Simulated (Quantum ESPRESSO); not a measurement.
# SrTiO3, cubic perovskite type, strained in the (001) plane: a series in biaxial strain in the plane, part 2 of 8

What law, if any, do the results for SrTiO3, cubic perovskite type, strained in the (001) plane follow against biaxial strain in the plane?

Quantum ESPRESSO 7.5; plane-wave DFT, PBE, GBRV ultrasoft pseudopotentials.

So far. Step 2 (Variable-cell relaxation of the reference):  The last row is no step: it is a fresh SCF in the final cell with a new plane-wave basis, +0 meV from the row before.

## Step 3: Variable-cell relaxation, -4 %

What the set-up leaves free in this member is relaxed.

The input, m0.relax.in:

```
&control
  prefix = 'm0.relax'
  outdir = './out'
  pseudo_dir = './pseudo'
  nstep = 40
  forc_conv_thr = 0.001
  calculation = 'vc-relax'
/
&system
  ibrav = 0
  nat = 5
  ntyp = 3
  ecutwfc = 50
  ecutrho = 250
  occupations = 'fixed'
/
&electrons
  conv_thr = 1e-10
  mixing_beta = 0.6
  electron_maxstep = 120
/
&ions
/
&cell
  cell_dofree = 'z'
  press_conv_thr = 0.3
/
ATOMIC_SPECIES
  Sr  87.6200  sr_pbe_v1.uspp.F.UPF
  O   15.9990  o_pbe_v1.2.uspp.F.UPF
  Ti  47.8670  ti_pbe_v1.4.uspp.F.UPF
CELL_PARAMETERS angstrom
  3.77935072320000 0.00000000000000 0.00000000000000
  0.00000000000000 3.77935072320000 0.00000000000000
  0.00000000000000 0.00000000000000 3.93682367000000
ATOMIC_POSITIONS crystal
  Sr  0.000000000000 0.000000000000 0.000000000000
  O   0.500000000000 0.500000000000 0.000000000000
  Ti  0.500000000000 0.500000000000 0.500000000000
  O   0.500000000000 0.000000000000 0.500000000000
  O   0.000000000000 0.500000000000 0.500000000000
K_POINTS automatic
  6 6 6 0 0 0
```

On the command line:

```console
$ OMP_NUM_THREADS=1 mpirun -n 4 pw.x -nk 4 -in m0.relax.in > m0.relax.out
```

Log:

```text
[banner, memory and clock lines left out]
Program PWSCF v.7.5 starts
[citation notice left out]

[...]
Message from routine setup:
[...]
bravais-lattice index     =            0
     lattice parameter (alat)  =       7.1419  a.u.
     unit-cell volume          =     379.4696 (a.u.)^3
     number of atoms/cell      =            5
     number of atomic types    =            3
     number of electrons       =        40.00
     number of Kohn-Sham states=           20
     kinetic-energy cutoff     =      50.0000  Ry
     charge density cutoff     =     250.0000  Ry
     scf convergence threshold =      1.0E-10
     mixing beta               =       0.6000
     number of iterations used =            8  plain     mixing
     energy convergence thresh.=      1.0E-04
     force convergence thresh. =      1.0E-03
     press convergence thresh. =      3.0E-01
     Exchange-correlation=  SLA  PW   PBX  PBC
                           (   1   4   3   4   0   0   0)
     nstep                     =           40

[...]
PseudoPot. # 1 for Sr read from file:
     ./pseudo/sr_pbe_v1.uspp.F.UPF
     Pseudo is Ultrasoft + core correction, Zval = 10.0
     Generated by new atomic code, or converted to UPF format
     Using radial grid of  883 points,  6 beta functions with:
                l(1) =   0
                l(2) =   0
                l(3) =   1
                l(4) =   1
                l(5) =   2
                l(6) =   2
     Q(r) pseudized with  6 coefficients,  rinner =    1.400   1.400   1.400
                                                       1.400   1.400

     PseudoPot. # 2 for O  read from file:
     ./pseudo/o_pbe_v1.2.uspp.F.UPF
     Pseudo is Ultrasoft + core correction, Zval =  6.0
     Generated by new atomic code, or converted to UPF format
     Using radial grid of  737 points,  5 beta functions with:
                l(1) =   0
                l(2) =   0
                l(3) =   1
                l(4) =   1
                l(5) =   2
     Q(r) pseudized with  8 coefficients,  rinner =    0.900   0.900   0.900
                                                       0.900   0.900

     PseudoPot. # 3 for Ti read from file:
     ./pseudo/ti_pbe_v1.4.uspp.F.UPF
     Pseudo is Ultrasoft + core correction, Zval = 12.0
     Generated by new atomic code, or converted to UPF format
     Using radial grid of  851 points,  6 beta functions with:
                l(1) =   0
                l(2) =   0
                l(3) =   1
                l(4) =   1
                l(5) =   2
                l(6) =   2
     Q(r) pseudized with  6 coefficients,  rinner =    1.000   1.000   1.000
                                                       1.000   1.000

     atomic species   valence    mass     pseudopotential
     Sr               10.00    87.62000     Sr( 1.00)
     O                 6.00    15.99900     O ( 1.00)
     Ti               12.00    47.86700     Ti( 1.00)

     16 Sym. Ops., with inversion, found

[...]
number of k points=    40
[...]
Dense  grid:    25233 G-vectors     FFT dimensions: (  36,  36,  40)

     Smooth grid:    18125 G-vectors     FFT dimensions: (  36,  36,  36)

     Check: negative core charge=   -0.000006

     Initial potential from superposition of free atoms

     starting charge      38.9663, renormalised to      40.0000

     negative rho (up, down):  6.512E-02 0.000E+00
     Starting wfcs are   35 randomized atomic wfcs

     per-process dynamical memory:    47.7 Mb

     Self-consistent Calculation

     iteration #  1     ecut=    50.00 Ry     beta= 0.60
     Davidson diagonalization with overlap
     ethr =  1.00E-02,  avg # of iterations =  1.7

     negative rho (up, down):  6.397E-02 0.000E+00

     total energy              =    -286.55405865 Ry
     estimated scf accuracy    <       0.98621823 Ry

     iteration #  2     ecut=    50.00 Ry     beta= 0.60
[...]
negative rho (up, down):  6.413E-02 0.000E+00

[...]
total energy              =    -286.31834460 Ry
     estimated scf accuracy    <       3.43396122 Ry

     iteration #  3     ecut=    50.00 Ry     beta= 0.60
[...]
negative rho (up, down):  6.519E-02 0.000E+00

[...]
total energy              =    -286.98978029 Ry
     estimated scf accuracy    <       0.11594076 Ry

     iteration #  4     ecut=    50.00 Ry     beta= 0.60
[...]
negative rho (up, down):  6.593E-02 0.000E+00

[...]
total energy              =    -286.98164986 Ry
     estimated scf accuracy    <       0.04177977 Ry

     iteration #  5     ecut=    50.00 Ry     beta= 0.60
[...]
negative rho (up, down):  6.609E-02 0.000E+00

[...]
total energy              =    -286.99302852 Ry
     estimated scf accuracy    <       0.00179494 Ry

     iteration #  6     ecut=    50.00 Ry     beta= 0.60
[...]
negative rho (up, down):  6.605E-02 0.000E+00

[...]
total energy              =    -286.99293852 Ry
     estimated scf accuracy    <       0.00090707 Ry

[...]
iteration # 14     ecut=    50.00 Ry     beta= 0.60
[...]
negative rho (up, down):  6.599E-02 0.000E+00

[...]
total energy              =    -286.99309089 Ry
     estimated scf accuracy    <          2.6E-09 Ry

     iteration # 15     ecut=    50.00 Ry     beta= 0.60
[...]
negative rho (up, down):  6.599E-02 0.000E+00

[...]
total energy              =    -286.99309089 Ry
     estimated scf accuracy    <          1.6E-10 Ry

     iteration # 16     ecut=    50.00 Ry     beta= 0.60
[...]
negative rho (up, down):  6.599E-02 0.000E+00

[...]
total energy              =    -286.99309089 Ry
     estimated scf accuracy    <          1.7E-10 Ry

     iteration # 17     ecut=    50.00 Ry     beta= 0.60
[...]
negative rho (up, down):  6.599E-02 0.000E+00

[...]
End of self-consistent calculation

          k = 0.0000 0.0000 0.0000 (  2237 PWs)   bands (ev):

   -45.2630 -21.6520 -21.5946 -21.5946 -21.5457  -6.7237  -5.7609  -5.5623
    -3.7118  -3.6443  -3.6443   7.8925   8.1193   8.1193   9.5263   9.6766
     9.6766  10.5491  10.6060  10.6060

          k = 0.0000 0.0000 0.1600 (  2237 PWs)   bands (ev):

   -45.2628 -21.6889 -21.5938 -21.5938 -21.5187  -6.7875  -5.7519  -5.5220
    -3.6330  -3.6330  -3.5192   7.6083   8.0852   8.0852   9.3088   9.3821
     9.3821   9.7594  10.4631  10.4631

[...]
highest occupied level (ev):    10.9679

!    total energy              =    -286.99309089 Ry
     estimated scf accuracy    <          6.9E-11 Ry

     The total energy is the sum of the following terms:
     one-electron contribution =     -71.16373131 Ry
     hartree contribution      =      59.38884833 Ry
     xc contribution           =     -58.69411157 Ry
     ewald contribution        =    -216.52409633 Ry

     convergence has been achieved in  17 iterations

     negative rho (up, down):  6.599E-02 0.000E+00

     Forces acting on atoms (cartesian axes, Ry/au):

     atom    1 type  1   force =     0.00000000    0.00000000    0.00000000
     atom    2 type  2   force =     0.00000000    0.00000000    0.00000000
     atom    3 type  3   force =     0.00000000    0.00000000    0.00000000
     atom    4 type  2   force =     0.00000000    0.00000000    0.00000000
     atom    5 type  2   force =     0.00000000    0.00000000    0.00000000

     Total force =     0.000000     Total SCF correction =     0.000000

     Computing stress (Cartesian axis) and pressure

     negative rho (up, down):  6.599E-02 0.000E+00
          total   stress  (Ry/bohr**3)                   (kbar)     P=      172.06
   0.00144337   0.00000000   0.00000000          212.33        0.00        0.00
   0.00000000   0.00144337   0.00000000            0.00      212.33        0.00
   0.00000000   0.00000000   0.00062222            0.00        0.00       91.53

     BFGS Geometry Optimization
     Energy error            =      3.6E-03 Ry
     Gradient error          =      0.0E+00 Ry/Bohr
     Cell gradient error     =      9.2E+01 kbar

     number of scf cycles    =   1
     number of bfgs steps    =   0

     enthalpy           new  =    -286.9930908883 Ry

     new trust radius        =       0.0606042173 bohr
     new conv_thr            =            1.0E-10 Ry

     new unit-cell volume =    385.37242 a.u.^3 (    57.10630 Ang^3 )
     density =      5.33535 g/cm^3

CELL_PARAMETERS (angstrom)
   3.779350723   0.000000000   0.000000000
   0.000000000   3.779350723   0.000000000
   0.000000000   0.000000000   3.998062987

ATOMIC_POSITIONS (crystal)
Sr               0.0000000000        0.0000000000        0.0000000000
O                0.5000000000        0.5000000000        0.0000000000
Ti               0.5000000000        0.5000000000        0.5000000000
O                0.5000000000        0.0000000000        0.5000000000
O                0.0000000000        0.5000000000        0.5000000000

[...]
NEW-OLD atomic charge density approx. for the potential
     New effective cutoffs (rho, wfc):  249.25   49.96

     Check: negative core charge=   -0.000006

     negative rho (up, down):  6.604E-02 0.000E+00

     per-process dynamical memory:    64.6 Mb

[...]
!    total energy              =    -286.99566580 Ry
[...]
Total force =     0.000000     Total SCF correction =     0.000000
[...]
number of bfgs steps    =   1
[...]
new trust radius        =       0.0431241165 bohr
[...]
!    total energy              =    -286.99627779 Ry
[...]
Total force =     0.000000     Total SCF correction =     0.000000
[...]
number of bfgs steps    =   2
[...]
new trust radius        =       0.0063810639 bohr
[...]
!    total energy              =    -286.99628905 Ry
[...]
Total force =     0.000000     Total SCF correction =     0.000000
[...]
number of bfgs steps    =   3
[...]
new trust radius        =       0.0004454526 bohr
[...]
!    total energy              =    -286.99628909 Ry
[...]
Total force =     0.000000     Total SCF correction =     0.000000
[...]
Self-consistent Calculation

     iteration #  1     ecut=    50.00 Ry     beta= 0.60
     Davidson diagonalization with overlap
     ethr =  1.00E-06,  avg # of iterations =  7.6

     negative rho (up, down):  6.367E-02 0.000E+00

     total energy              =    -286.59829428 Ry
     estimated scf accuracy    <       0.93660609 Ry

[...]
iteration # 18     ecut=    50.00 Ry     beta= 0.60
[...]
negative rho (up, down):  6.605E-02 0.000E+00

[...]
End of self-consistent calculation

          k = 0.0000 0.0000 0.0000 (  2309 PWs)   bands (ev):

   -45.7855 -22.1451 -22.1030 -22.1030 -22.0410  -7.0782  -6.1572  -5.8135
    -4.2175  -4.1129  -4.1129   7.4124   7.7560   7.7560   9.1067   9.3567
     9.3567  10.1029  10.1812  10.1812

          k = 0.0000 0.0000 0.1556 (  2293 PWs)   bands (ev):

   -45.7853 -22.1756 -22.1025 -22.1025 -22.0171  -7.1487  -6.1504  -5.7792
    -4.1046  -4.1046  -4.0423   7.1968   7.7276   7.7276   8.9211   9.1111
     9.1111   9.3436  10.0523  10.0523

[...]
highest occupied level (ev):    10.6001

!    total energy              =    -286.99645443 Ry
     estimated scf accuracy    <          5.8E-13 Ry

     The total energy is the sum of the following terms:
     one-electron contribution =     -74.33397362 Ry
     hartree contribution      =      60.30315520 Ry
     xc contribution           =     -58.60679075 Ry
     ewald contribution        =    -214.35884526 Ry

     convergence has been achieved in  18 iterations

     negative rho (up, down):  6.605E-02 0.000E+00

     Forces acting on atoms (cartesian axes, Ry/au):

     atom    1 type  1   force =     0.00000000    0.00000000    0.00000000
     atom    2 type  2   force =     0.00000000    0.00000000    0.00000000
     atom    3 type  3   force =     0.00000000    0.00000000    0.00000000
     atom    4 type  2   force =     0.00000000    0.00000000    0.00000000
     atom    5 type  2   force =     0.00000000    0.00000000    0.00000000

     Total force =     0.000000     Total SCF correction =     0.000000

     Computing stress (Cartesian axis) and pressure

     negative rho (up, down):  6.605E-02 0.000E+00
          total   stress  (Ry/bohr**3)                   (kbar)     P=      117.09
   0.00119435   0.00000000   0.00000000          175.69        0.00        0.00
   0.00000000   0.00119435   0.00000000            0.00      175.69        0.00
   0.00000000   0.00000000  -0.00000078            0.00        0.00       -0.12

[...]
```

Elapsed: 70 s, on 4 MPI ranks of Intel Xeon at 2.70GHz, shared host; peak memory 0.4 GiB; 4.7 min of CPU time.

Relaxation path:

```
step  energy less that of the first step (eV)  largest force (eV/Å)  volume (Å³)
   1                                   0.0000                0.0000        56.23
   2                                  -0.0350                0.0000        57.11
   3                                  -0.0434                0.0000        57.73
   4                                  -0.0435                0.0000        57.83
   5                                  -0.0435                0.0000        57.83
   6                                  -0.0458                0.0000        57.83
```

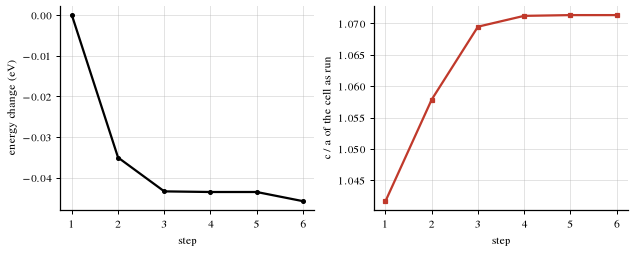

Energy and cell shape along the relaxation.

```
conventional cell, symmetrised  before  after  change
                         a (Å)   3.779  3.779  -0.0 %
                         b (Å)   3.779  3.779  -0.0 %
                         c (Å)   3.937  4.049  +2.8 %
              volume (Å³/atom)   11.25  11.57  +2.8 %
```

 The last row is no step: it is a fresh SCF in the final cell with a new plane-wave basis, -2 meV from the row before.

Numbers from this step:

| Quantity | Value |
| --- | --- |
| free energy | -3904.7857 eV |
| valence top, on the run's zero | 10.60 eV |

(Continued in part 3 of 8.)

[Logs are printed without paths, hosts, clocks, repeated set-up lines and the standing remarks that a program may print on its own settings, such as how far it seeks lower states.]

[Hosts, paths, dates, database ids (printed as entryN), source tags and the programs' standing remarks are cut or masked in the printed files.]

[Maps of the electrostatic potential energy from the unnamed code leave out the sawtooth potential of an applied field or a dipole correction, so their vacuum need not be flat; planar profiles and work functions include it.]
